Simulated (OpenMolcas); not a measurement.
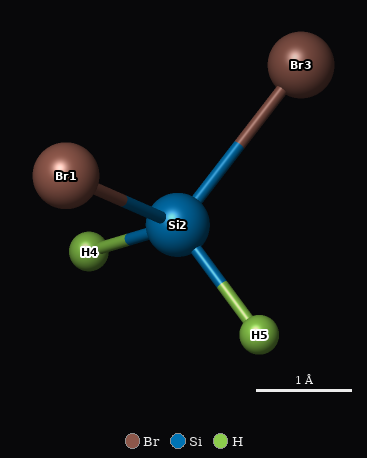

Figure 1. The input geometry (ball-and-stick view, seen at a tilt; atoms are numbered from 1 in the order of the input).

**SiH2Br2: single-point calculation**

SiH2Br2, SMILES Br[SiH2]Br, computed with MP2/def2-SVP, RHF (OpenMolcas 26.06).

The geometry comes from this level: PBE0-D4/def2-TZVP.

### Input
```
&gateway
 baslib=$CurrDir
 coord=geom.xyz
 basis=def2-SVP
 group=NoSym

&seward

&scf
 thresholds=1e-10 1e-07 1e-07 1e-05
 prorbitals=1 1

&mbpt2
 frozen=23
```

### File geom.xyz
```
5

Br    -1.672690    -1.239290     0.362310
Si     0.158230    -0.046290     0.054680
Br    -0.295570     1.814160    -1.042010
H      1.103430    -0.843230    -0.751710
H      0.706590     0.314640     1.376730
```

Machine: 1 thread of Arm Neoverse V1, 24 GiB of memory available, shared host.

Run as:
```bash
export MOLCAS_MEM=1860
pymolcas calc.inp > calc.log
```

### What the program printed
```
--- Start Module: gateway ---

                                              &GATEWAY

                       available to each process: 1.9 GB of memory, 1 thread

 Basis Set     1 Label: BR.DEF2-SVP
 Basis set is read from library:.
 basistype.tbl is not found

 Basis Set     2 Label: SI.DEF2-SVP
 Basis set is read from library:.
 basistype.tbl is not found

 Basis Set     3 Label: BR.DEF2-SVP
 Basis set is read from library:.
 basistype.tbl is not found

 Basis Set     4 Label: H.DEF2-SVP
 Basis set is read from library:.
 basistype.tbl is not found

++    Symmetry information:
      ---------------------

                    Character Table for C1

                             E
                    a        1  x, y, xy, Rz, z, xz, Ry, yz, Rx, I
--

++    Basis set information:
      ----------------------

      Basis set label: BR.DEF2-SVP.........

      Electronic valence basis set:
      ------------------
      Associated Effective Charge  35.000000 au
      Associated Actual Charge     35.000000 au
      Nuclear Model: Point charge

      Shell  nPrim  nBasis  Cartesian Spherical Contaminant
         s      14       5        X
         p      10       4        X
         d       6       3                 X

      Basis set label: SI.DEF2-SVP.........

      Electronic valence basis set:
      ------------------
      Associated Effective Charge  14.000000 au
      Associated Actual Charge     14.000000 au
      Nuclear Model: Point charge

      Shell  nPrim  nBasis  Cartesian Spherical Contaminant
         s      10       4        X
         p       7       3        X
         d       1       1                 X

      Basis set label: BR.DEF2-SVP.........

      Electronic valence basis set:
      ------------------
      Associated Effective Charge  35.000000 au
      Associated Actual Charge     35.000000 au
      Nuclear Model: Point charge

      Shell  nPrim  nBasis  Cartesian Spherical Contaminant
         s      14       5        X
         p      10       4        X
         d       6       3                 X

      Basis set label: H.DEF2-SVP.........

      Electronic valence basis set:
      ------------------
      Associated Effective Charge   1.000000 au
      Associated Actual Charge      1.000000 au
      Nuclear Model: Point charge

      Shell  nPrim  nBasis  Cartesian Spherical Contaminant
         s       4       2        X
         p       1       1        X
--

++    Molecular structure info:
      -------------------------

                    ************************************************
                    **** Cartesian Coordinates / bohr, angstrom ****
                    ************************************************

     Center  Label                x              y              z                     x              y              z
        1      BR1             -3.160926      -2.341919       0.684667             -1.672690      -1.239290       0.362310
        2      SI2              0.299011      -0.087475       0.103330              0.158230      -0.046290       0.054680
        3      BR3             -0.558546       3.428266      -1.969114             -0.295570       1.814160      -1.042010
        4      H4               2.085180      -1.593474      -1.420526              1.103430      -0.843230      -0.751710
        5      H5               1.335262       0.594583       2.601643              0.706590       0.314640       1.376730

                    ***************************************
                    *    InterNuclear Distances / bohr    *
                    ***************************************

               1 BR1           2 SI2           3 BR3           4 H4            5 H5
    1 BR1      0.000000
    2 SI2      4.170328        0.000000
    3 BR3      6.863669        4.170235        0.000000
    4 H4       5.702073        2.789367        5.701588        0.000000
    5 H5       5.702065        2.789370        5.701585        4.639807        0.000000

                    *******************************************
                    *    InterNuclear Distances / angstrom    *
                    *******************************************

               1 BR1           2 SI2           3 BR3           4 H4            5 H5
    1 BR1      0.000000
    2 SI2      2.206842        0.000000
    3 BR3      3.632097        2.206794        0.000000
    4 H4       3.017407        1.476070        3.017150        0.000000
    5 H5       3.017403        1.476071        3.017149        2.455280        0.000000

                    **************************************
                    *    Valence Bond Angles / degree    *
                    **************************************
                          Atom centers                 Phi
                      4 H4       2 SI2      5 H5       112.55
--

            Nuclear Potential Energy            448.27926271 au

--- Stop Module: gateway /rc=_RC_ALL_IS_WELL_ ---

--- Start Module: seward ---

                                              &SEWARD

                       available to each process: 1.9 GB of memory, 1 thread

               SEWARD will generate:
                  Multipole Moment integrals up to order  2
                  Kinetic Energy integrals
                  Nuclear Attraction integrals (point charge)
                  One-Electron Hamiltonian integrals
                  Velocity integrals
                  Orbital angular momentum around ( -1.4999   0.4381  -0.5179 )
                  Velocity quadrupole around ( -1.4999   0.4381  -0.5179 )
                  Two-Electron Repulsion integrals

                   Integrals are discarded if absolute value <: 1.00E-14
                   Integral cutoff threshold is set to       <: 1.00E-16

            Nuclear Potential Energy            448.27926271 au

      Basis set specifications :
      Symmetry species         a
      Basis functions           92

--- Stop Module: seward /rc=_RC_ALL_IS_WELL_ ---
--- Module seward spent 2 seconds ---

--- Start Module: scf ---

                                                &SCF

                       available to each process: 1.9 GB of memory, 1 thread

++    Input section:
      --------------

      Header of the integral files:

      Cartesian coordinates in angstrom:
      -----------------------------------------------------
      No.  Label        X            Y            Z
      -----------------------------------------------------
       1   BR1       -1.67269000  -1.23929000   0.36231000
       2   SI2        0.15823000  -0.04629000   0.05468000
       3   BR3       -0.29557000   1.81416000  -1.04201000
       4   H4         1.10343000  -0.84323000  -0.75171000
       5   H5         0.70659000   0.31464000   1.37673000
      -----------------------------------------------------
      Nuclear repulsion energy =  448.27926271
--

++    Orbital specifications:
      -----------------------

      Symmetry species               1
                                     a
      Frozen orbitals                0
      Occupied orbitals             43
      Secondary orbitals            49
      Deleted orbitals               0
      Total number of orbitals      92
      Number of basis functions     92
--

      Molecular charge                           0.000

++    Optimization specifications:
      ----------------------------

      SCF Algorithm: Conventional
      Minimized density differences are used
      Number of density matrices in core                 5
      Maximum number of NDDO SCF iterations            400
      Maximum number of HF SCF iterations              400
      Threshold for SCF energy change             1.00E-10
      Threshold for density matrix                1.00E-07
      Threshold for Fock matrix                   1.00E-07
      Threshold for linear dependence             1.00E-09
      Threshold at which DIIS is turned on        1.50E-01
      Maximum depth in the DIIS procedure                5
      Maximum depth in the BFGS Hessian update          30
      Threshold at which QNR/C2DIIS is turned on  7.50E-02
      Threshold for Norm(delta) (QNR/C2DIIS)      1.00E-05
      All orbitals punched on: SCFORB
--

      Input vectors read from INPORB
      Orbital file label: *Guess orbitals

++ Convergence information
                                   SCF        iterations: Energy and convergence statistics

Iter     Tot. SCF        One-elec.       Two-elec.     Energy      Max Dij or  Max Fij      DNorm      TNorm      AccCon     Time
         Energy          Energy          Energy        Change      Delta Norm                                                in Sec.

 The total and one-electron energies are shifted by a value of      5000. a.u.

   1  -434.025902253 -3456.882108144  2574.576943177   0.00E+00    2.72E-01*   3.91E-01*    1.61E+01   5.23E+02   None         0.
   2  -434.256301944 -3461.929628072  2579.394063414  -2.30E-01*   1.60E-01*   6.19E-02*    1.85E+00   5.23E+02   EDIIS        0.
   3  -434.289161062 -3461.748624633  2579.180200856  -3.29E-02*   6.65E-02*   3.13E-02*    5.90E-01   5.23E+02   EDIIS        0.
   4  -434.296920116 -3461.154419180  2578.578236349  -7.76E-03*   1.08E-02*   9.14E-03*    1.38E-01   5.23E+02   c2DIIS       0.
   5  -434.299559180 -3461.568215342  2578.989393448  -2.64E-03*   3.63E-03*   1.12E-03*    2.17E-02   5.23E+02   QNRc2DIIS    0.
   6  -434.299590600 -3461.470401424  2578.891548110  -3.14E-05*   2.34E-03*   5.20E-04*    4.92E-03   5.23E+02   QNRc2DIIS    0.
   7  -434.299595301 -3461.522289152  2578.943431137  -4.70E-06*   2.92E-04*   1.70E-04*    1.91E-03   5.23E+02   QNRc2DIIS    0.
   8  -434.299595574 -3461.502116000  2578.923257712  -2.73E-07*   1.34E-04*   3.13E-05*    3.90E-04   5.23E+02   QNRc2DIIS    0.
   9  -434.299595589 -3461.500738183  2578.921879879  -1.57E-08*   2.13E-05*   7.46E-06*    1.15E-04   5.23E+02   QNRc2DIIS    0.
  10  -434.299595590 -3461.501774815  2578.922916510  -1.24E-09*   3.23E-06    1.05E-06*    1.68E-04   5.23E+02   QNRc2DIIS    0.
  11  -434.299595590 -3461.501773936  2578.922915631  -1.55E-11    1.33E-06    2.48E-07*    1.49E-04   5.23E+02   QNRc2DIIS    0.
  12  -434.299595590 -3461.501770915  2578.922912610  -1.91E-11    1.73E-07    5.25E-08     1.04E-01   5.23E+02   QNRc2DIIS    0.

       Convergence after  12 Iterations
--

 *****************************************************************************************************************************
 *                                             SCF/KS-DFT Program, Final results                                             *
 *                                                       Final Results                                                       *
 *****************************************************************************************************************************

::    Total SCF energy                              -5434.2995955905
      One-electron energy                           -8461.5017709146
      Two-electron energy                            2578.9229126097
      Nuclear repulsion energy                        448.2792627145
      Kinetic energy (interpolated)                  5434.2013980083
      Virial theorem                                    1.0000180703
      Total spin, S(S+1)                                0.0000000000
      Total spin, S                                     0.0000000000
      Max non-diagonal density matrix element           0.0000001707
      Max non-diagonal Fock matrix element              0.0000000062

      All orbitals with orbital energies smaller than  E(LUMO)+0.5 are printed

++    Molecular orbitals:
      -------------------

      Title: SCF orbitals

      Molecular orbitals for symmetry species 1: a

          Orbital            1         2         3         4         5         6         7         8         9        10
          Energy         -489.9800 -489.9800  -68.8486  -65.1491  -65.1491  -58.5208  -58.5207  -58.5198  -58.5198  -58.5198
          Occ. No.          2.0000    2.0000    2.0000    2.0000    2.0000    2.0000    2.0000    2.0000    2.0000    2.0000

          Orbital           11        12        13        14        15        16        17        18        19        20
          Energy          -58.5197   -9.8409   -9.8409   -7.4560   -7.4560   -7.4497   -7.4497   -7.4495   -7.4495   -6.2138
          Occ. No.          2.0000    2.0000    2.0000    2.0000    2.0000    2.0000    2.0000    2.0000    2.0000    2.0000

          Orbital           21        22        23        24        25        26        27        28        29        30
          Energy           -4.3249   -4.3239   -4.3227   -3.1978   -3.1978   -3.1952   -3.1951   -3.1950   -3.1949   -3.1885
          Occ. No.          2.0000    2.0000    2.0000    2.0000    2.0000    2.0000    2.0000    2.0000    2.0000    2.0000

          Orbital           31        32        33        34        35        36        37        38        39        40
          Energy           -3.1885   -3.1885   -3.1885   -1.0442   -1.0150   -0.7211   -0.5501   -0.5257   -0.5132   -0.4417
          Occ. No.          2.0000    2.0000    2.0000    2.0000    2.0000    2.0000    2.0000    2.0000    2.0000    2.0000

          Orbital           41        42        43        44        45        46        47        48        49        50
          Energy           -0.4362   -0.4246   -0.4213    0.1251    0.1339    0.1778    0.1810    0.3019    0.4259    0.4327
          Occ. No.          2.0000    2.0000    2.0000    0.0000    0.0000    0.0000    0.0000    0.0000    0.0000    0.0000

          Orbital           51        52        53        54        55
          Energy            0.4351    0.4765    0.4848    0.5484    0.6189
          Occ. No.          0.0000    0.0000    0.0000    0.0000    0.0000

--

++    Molecular charges:
      ------------------

      Mulliken charges per centre and basis function type
      ---------------------------------------------------

                BR1     SI2     BR3     H4      H5
      1s       7.9660  4.9932  7.9660  1.0886  1.0886
      2px      5.6200  2.5676  5.9097  0.0049  0.0020
      2pz      5.9234  2.7323  5.8214  0.0036  0.0090
      2py      5.7916  2.5401  5.6040  0.0036  0.0011
      3d2+     2.0062  0.0474  2.0091  0.0000  0.0000
      3d1+     2.0041  0.0624  2.0019  0.0000  0.0000
      3d0      2.0051  0.0523  2.0030  0.0000  0.0000
      3d1-     2.0019  0.0617  2.0129  0.0000  0.0000
      3d2-     2.0144  0.0759  2.0049  0.0000  0.0000
      Total   35.3328 13.1329 35.3329  1.1007  1.1007

      N-E     -0.3328  0.8671 -0.3329 -0.1007 -0.1007

      Total electronic charge=   86.000000

      Total            charge=   -0.000000
--

++    Molecular properties:
      ---------------------

      Charge (e):
                      =   -0.0000
      Dipole Moment (debye):
      Origin of the operator (angstrom)=   -0.7937    0.2318   -0.2741
                   X=  1.3291E+00               Y= -3.8870E-01               Z=  4.5924E-01           Total=  1.4589E+00
      Quadrupole Moment (debye*angstrom):
      Origin of the operator (angstrom)=   -0.7937    0.2318   -0.2741
                  XX= -4.9836E+01              XY= -1.2494E+00              XZ=  9.9576E-01              YY= -5.2839E+01
                  YZ=  4.7804E-01              ZZ= -5.1606E+01
      In traceless form (debye*angstrom)
                  XX=  2.3861E+00              XY= -1.8741E+00              XZ=  1.4936E+00              YY= -2.1174E+00
                  YZ=  7.1706E-01              ZZ= -2.6863E-01
--

--- Stop Module: scf /rc=_RC_ALL_IS_WELL_ ---
--- Module scf spent 3 seconds ---

--- Start Module: mbpt2 ---

                                               &MBPT2

                       available to each process: 1.9 GB of memory, 1 thread

WARNING!
Default frozen orbitals as non valence orbitals is overwritten by user input.
Default values:  30

      Cartesian coordinates in angstrom:
      -----------------------------------------------------
      No.  Label        X            Y            Z
      -----------------------------------------------------
       1   BR1       -1.67269000  -1.23929000   0.36231000
       2   SI2        0.15823000  -0.04629000   0.05468000
       3   BR3       -0.29557000   1.81416000  -1.04201000
       4   H4         1.10343000  -0.84323000  -0.75171000
       5   H5         0.70659000   0.31464000   1.37673000
      -----------------------------------------------------
      Nuclear repulsion energy =  448.27926271

      Contents of RUNFILE file:
      -------------------------

      Symmetry species                           1
                                                 a
      Number of basis functions                 92
      Frozen occupied orbitals                  23
      Active occupied orbitals                  20
      Active external orbitals                  49
      Deleted external orbitals                  0

      Reference numbers of frozen occupied orbitals according to the original input sequence
      symmetry species 1                        1  2  3  4  5  6  7  8  9 10 11 12 13 14 15 16 17 18 19 20
                                                 21 22 23

      Energies of the active occupied orbitals

      symmetry species 1                    -3.197783     -3.197764     -3.195156     -3.195142     -3.194951
                                            -3.194937     -3.188504     -3.188502     -3.188490     -3.188489
                                            -1.044241     -1.014970     -0.721080     -0.550069     -0.525691
                                            -0.513240     -0.441656     -0.436233     -0.424594     -0.421312

      Energies of the active external orbitals

      symmetry species 1                     0.125100      0.133866      0.177751      0.180977      0.301867
                                             0.425908      0.432749      0.435074      0.476467      0.484844
                                             0.548414      0.618854      0.667609      0.690444      0.700057
                                             0.716921      0.720426      0.723984      0.725369      0.750551
                                             0.784366      0.801955      0.809575      0.818931      0.929721
                                             0.932866      0.979937      1.017881      1.028583      1.075876
                                             1.134176      1.328167      1.348791      1.718244      1.836742
                                             1.856993      1.959918      2.293993      2.463509      3.889544
                                             3.891597      3.892300      3.892821      3.922656      3.937757
                                             3.978561      3.988548      4.131602      4.135877

      ********************************************************************************************************
      *                                               Results                                                *
      ********************************************************************************************************

 Conventional algorithm used...

       SCF energy                           =    -5434.2995955905 a.u.
       Second-order correlation energy      =       -0.5571483981 a.u.

       Total energy                         =    -5434.8567439886 a.u.
       Reference weight ( Cref**2 )         =        0.85818

::    Total MBPT2 energy                            -5434.8567439886

       Zeroth-order energy (E0)             =    -2855.3766829808 a.u.

       Shanks-type energy S1(E)             =    -5434.8568643805 a.u.

       Data processing and timing information:

       Section                                              time(sec)
                                                          CPU  Elapsed

      Input data processing                              0.04      0.04
      Transformation of integrals                        0.35      0.41
      MBPT2 calculations (BJAI)                          0.00      0.00
      Total MBPT2 calculations                           0.39      0.45

--- Stop Module: mbpt2 /rc=_RC_ALL_IS_WELL_ ---

.##################.
.# Happy landing! #.
.##################.

    Timing: Wall=6.70 User=5.45 System=1.24
```

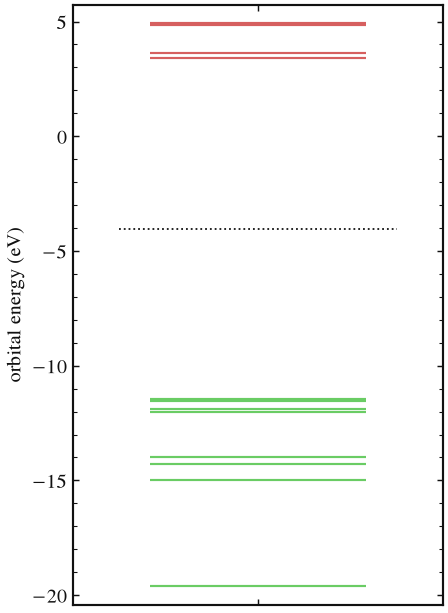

Figure 2. Orbital energies near the frontier (SCF reference); the dotted line parts filled from empty levels, and levels within 0.02 eV of each other stand side by side. Highest filled −11.46 eV, lowest empty 3.40 eV, 14.86 eV apart.

### Summary

- outcome: converged
- total energy: −5434.856744 hartree
- SCF energy: −5434.299596 hartree
- MP2 energy: −5434.856744 hartree
- correlation energy: −0.557148 hartree
- basis functions: 92
- HOMO of the SCF reference: −11.46 eV
- LUMO of the SCF reference: 3.40 eV
- wall time: 7.2 s
- peak memory: 0.51 GiB
